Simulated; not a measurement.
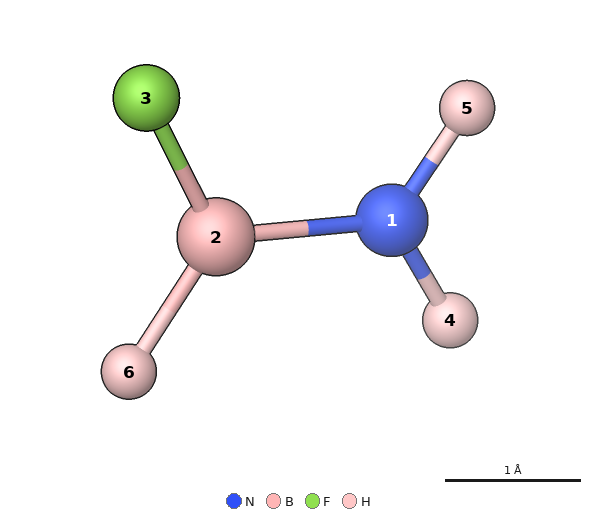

The picture comes from a calculation with the program.

Orthographic view. Depth is shown by fading: the farther an atom, the more it takes the colour of the background. Geometry: moved along internal coordinates away from the minimum.

Give the geometry as a Z-matrix, atoms in numerical order, with these reference atoms: 2 to 1; 3 to 2, 1; 4 to 1, 2, 3; 5 to 1, 4, 2; 6 to 2, 3, 1.

```
N  
B    1   1.425
F    2   1.338   1   119.2
H    1   1.004   2   122.4   3   180.0
H    1   1.006   4   114.6   2   180.0
H    2   1.196   3   119.0   1   180.0
```

Time and hardware: the run behind this (6 atoms in its input) needed 1.5 s (wall time) on 2 threads (processor not recorded). The program was a development build.
